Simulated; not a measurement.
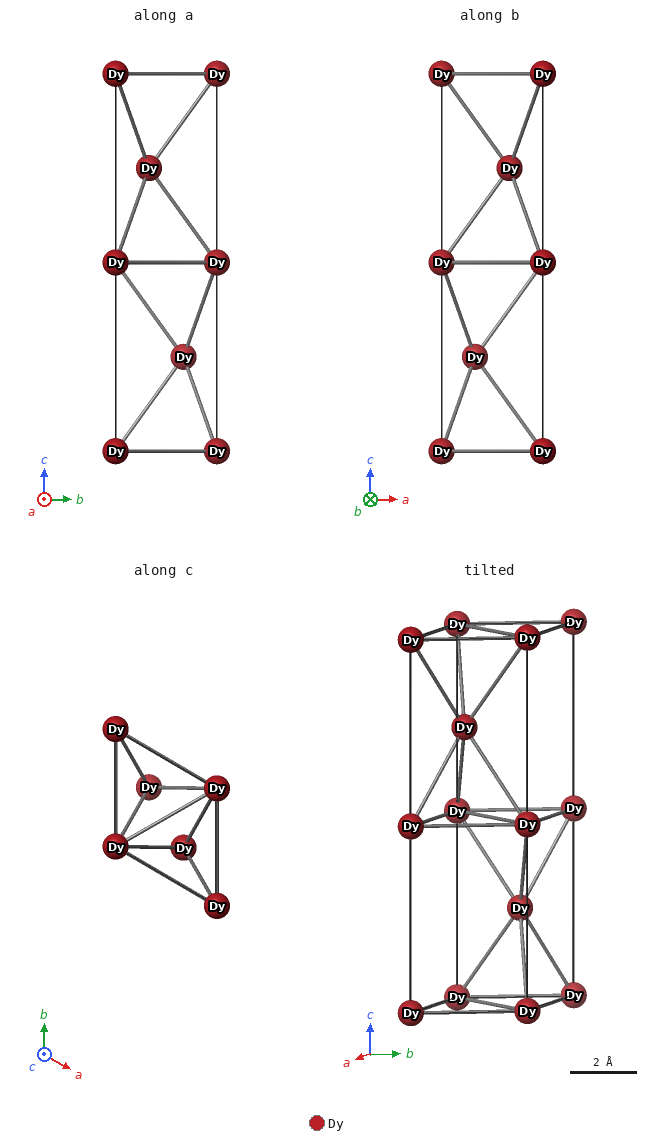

Ball-and-stick drawing of the structure, looking along the a axis, along the b axis, along the c axis and slightly off an axis. The box is the unit cell; atoms on or close to its faces, edges and corners are drawn wherever they repeat.

Lattice parameters: a = 3.565 Å, b = 3.565 Å, c = 11.452 Å, α = 90.00°, β = 90.00°, γ = 120.36°. Put a along x and b in the xy plane.

Convert the drawing into a POSCAR file, with free fractional coordinates to two decimals.

Answer.
```
Dy
1.0
     3.565    0.000    0.000
    -1.802    3.076    0.000
     0.000    0.000   11.452
Dy
4
Direct
  0.00 0.00 0.00
  0.00 0.00 0.50
  0.33 0.67 0.25
  0.67 0.33 0.75
```

Its origin is a structure type filled with this element by a generator (whether the element takes this form wasn't checked). Earlier steps of the study may have refined or changed the cell and positions. A calculation with the program used it as input.

Time and hardware: the PBE+U single point behind this (4 atoms in its input) took 44 s (wall time) on 4 threads (processor not recorded). The program was a development build.
